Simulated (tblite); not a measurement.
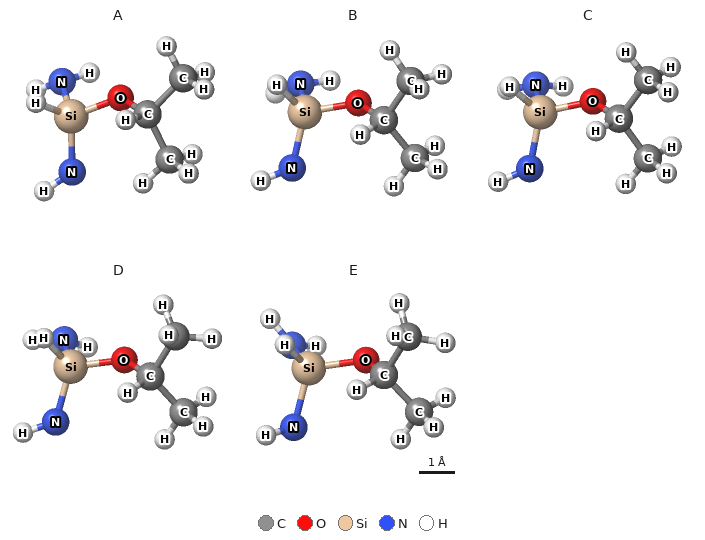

5 geometries from one relaxation of C3H11N2OSi (multiplicity 2), in shuffled order. The picture is a ball-and-stick view, seen at a tilt.

Theory: GFN2-xTB geometry optimisation, gas phase in tblite. 

> Order the frames from highest to lowest energy.

E, D, B, C, A. They are steps 0, 51, 79, 133, 222, at +0.859 eV, +0.120 eV, +0.065 eV, +0.016 eV relative to the last. An H atom moves most after the best rigid fit: 1.35 Å. Largest moves by element: H 1.35 Å, O 0.54 Å, N 0.48 Å, C 0.48 Å, Si 0.15 Å. Some distances before and after: N–Si 1.794 → 1.691 Å, O–Si 1.705 → 1.616 Å, C–H 1.129 → 1.087 Å, H–N 1.047 → 1.007 Å. Bond angles that change, for instance: C–O–Si 114.2° → 127.1°, Si–N–H 112.9° → 123.9°, H–N–H 118.6° → 110.6°. Among other motions, groups turn about C–C by about 50°, C–O by about 45°, N–Si by about 30°. After 222 geometry steps the energy has fallen by 0.859 eV.

The GFN2-xTB geometry optimisation behind this (18 atoms in its input) took 1.3 s on one thread of AMD EPYC 9R45, with a peak memory of 0.18 GiB. The host was shared with other jobs.
